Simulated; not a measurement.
# C3H4F2 (SMILES C/C(F)=C\F): PBE/6-31G(d) (spherical functions)

What is the electronic atomisation energy of C3H4F2 at PBE/6-31G* (spherical functions)? 

The calculation is run with an electronic-structure code.

51 further runs of the same task are left out: 51 set aside as unsound or not needed.

### Step 1. Starting point

The species is C3H4F2 (9 atoms), meant as a singlet with charge 0. As SMILES, `C/C(F)=C\F`. The coordinates come from a PBE0-D4/def2-TZVP relaxation.

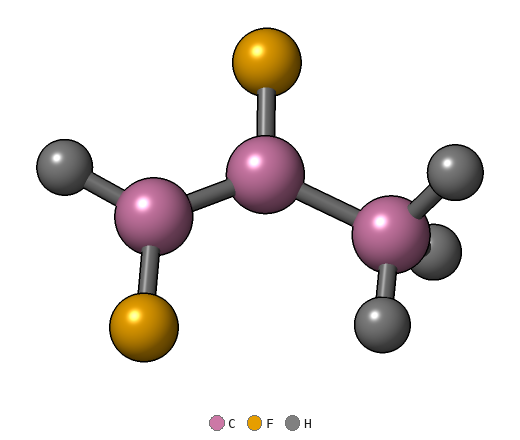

Viewed from a chosen angle; carbon pink, fluorine amber, hydrogen grey.

### Step 2. A single-point energy at PBE/6-31G(d) (spherical functions)

The input, molecule.yaml:

```yaml
crystal:
  periodic: [false, false, false]
  atoms:
    - {symbol: C, position_ang: [-0.083600, -0.905600, -0.707100]}
    - {symbol: C, position_ang: [0.463600, 0.193800, 0.110900]}
    - {symbol: F, position_ang: [1.803900, 0.306600, 0.067200]}
    - {symbol: C, position_ang: [-0.190800, 1.061800, 0.864700]}
    - {symbol: F, position_ang: [-1.525900, 1.018200, 0.962800]}
    - {symbol: H, position_ang: [-1.168900, -0.934100, -0.623300]}
    - {symbol: H, position_ang: [0.324300, -1.864700, -0.376800]}
    - {symbol: H, position_ang: [0.189000, -0.770100, -1.757300]}
    - {symbol: H, position_ang: [0.276900, 1.847900, 1.441900]}
basis:
  gaussian: {orbitals: 6-31G_st_-spherical.json}
hamiltonian: {xc: pbe}
accuracy: high
output: {orbitals: {seedname: orbitals}}
```

The basis set 6-31G* is read from a file made from the Basis Set Exchange's data (not shown).

Command:

```
$ dft run molecule.yaml --threads 1 --pin off --max-ram 3480MiB --events-out events.jsonl --progress --plain --runs-dir runs
```

What it wrote:

```text
Warning: RAYON_NUM_THREADS=1 ignored (pool sized by the plan → 1); use --threads N
Functional definition: PBE
  name "PBE"
  parameter kappa = 0.804
  parameter beta = 0.06672455060314922
  exchange = pbe_x(kappa = kappa, mu = beta*pi^2/3)
  correlation = pbe_c(beta = beta)
1853 factors; integrals over basis functions are off by at most 3.1e-9 eV
mean field evaluation 1: about -8594.1467 eV, gradient 4.7e1 eV
mean field evaluation 2: about -8591.8192 eV, gradient 5.4e1 eV
mean field evaluation 4: about -8599.2256 eV, gradient 4.2e0 eV
mean field evaluation 8: about -8599.2537 eV, gradient 6.3e-1 eV
mean field evaluation 16: about -8599.2544 eV, gradient 9.1e-6 eV
mean field -8599.25439631 eV, -316.0167702805 hartree, gradient 6.3e-8 eV, S^2 0.000000; 0 other end points of the search recorded, 0 dependent functions left out
reference -8599.25439826 eV, -316.0167703520 hartree; 20, 20 occupied and 58, 58 virtual orbitals, 1853 factors
Total energy: -8599.25439826 eV, -316.0167703520 hartree
```

Run time: 5.7 s. Hardware: 1 thread of Arm Neoverse V2, shared host; peak memory 0.2 GiB.

### Step 3. The C atom at the same level

The input, job.yaml:

```yaml
crystal:
  periodic: [false, false, false]
  atoms:
    - {symbol: C, position_ang: [0.000000, 0.000000, 0.000000]}
basis:
  gaussian:
    orbitals: 6-31G_st_-spherical.json
total_charge: 0
magnetization:
  spin_polarized: true
  initial_magnetization: 2
hamiltonian:
  xc: pbe
accuracy: high
```

The basis set 6-31G* is read from a file made from the Basis Set Exchange's data (not shown).

Run the same way, it converges to -37.78132 Eh (log not shown).

### Step 4. The F atom

The input, molecule.yaml:

```yaml
crystal:
  periodic: [false, false, false]
  atoms:
    - {symbol: F, position_ang: [0.000000, 0.000000, 0.000000]}
basis:
  gaussian:
    orbitals: 6-31G_st_-spherical.json
magnetization:
  spin_polarized: true
  initial_magnetization: 1
hamiltonian:
  xc: {name: PBE}
accuracy: high
```

The basis set 6-31G* is read from a file made from the Basis Set Exchange's data (not shown).

Command:

```
$ dft run molecule.yaml --threads 1 --pin off --max-ram 3480MiB --events-out events.jsonl --progress --plain --runs-dir runs
```

What it wrote, shortened:

```text
Warning: RAYON_NUM_THREADS=1 ignored (pool sized by the plan → 1); use --threads N
[... 6 set-up lines as earlier in the session ...]
93 factors; integrals over basis functions are off by at most 1.9e-9 eV
mean field evaluation 1: about -2710.5103 eV, gradient 5.2e0 eV
mean field evaluation 2: about -2710.5447 eV, gradient 4.3e0 eV
mean field evaluation 4: about -2710.5961 eV, gradient 5.3e-1 eV
mean field evaluation 8: about -2710.5968 eV, gradient 1.3e-4 eV
mean field evaluation 16: about -2710.4751 eV, gradient 5.5e0 eV
mean field evaluation 32: about -2710.5968 eV, gradient 2.1e-8 eV
mean field -2710.59681832 eV, -99.6125957649 hartree, gradient 2.4e-8 eV, S^2 0.750786; 3 other end points of the search recorded, 0 dependent functions left out
reference -2710.59681868 eV, -99.6125957779 hartree; 5, 4 occupied and 9, 10 virtual orbitals, 93 factors
Total energy: -2710.59681868 eV, -99.6125957779 hartree
```

Wall time 0.73 s (1 thread of Arm Neoverse V2, shared host).

### Step 5. The H atom, same level

The input, job.yaml:

```yaml
crystal:
  periodic: [false, false, false]
  atoms:
    - symbol: H
      position_ang: [0.000000, 0.000000, 0.000000]
basis:
  gaussian:
    orbitals: "6-31G*"
magnetization:
  spin_polarized: true
  initial_magnetization: 1
hamiltonian:
  xc: {name: PBE}
accuracy: high
```

Run the same way, it converges to -0.49743 Eh (log not shown).

### Step 6. Outcome

Level: PBE/6-31G* (spherical functions).

```
                     quantity          value
       molecule: total energy  -316.01677 Eh
        molecule: HOMO energy       -5.31 eV
        molecule: LUMO energy        0.14 eV
      molecule: HOMO–LUMO gap        5.45 eV
         C atom: total energy   -37.78132 Eh
                 C atom: ⟨S²⟩          2.001
         F atom: total energy   -99.61260 Eh
                 F atom: ⟨S²⟩          0.751
         H atom: total energy    -0.49743 Eh
                 H atom: ⟨S²⟩          0.750
electronic atomisation energy      39.671 eV
```

**Reading.** Taking the molecule apart into free atoms costs 39.67 eV (3828 kJ/mol), before zero-point energy and without spin-orbit coupling.
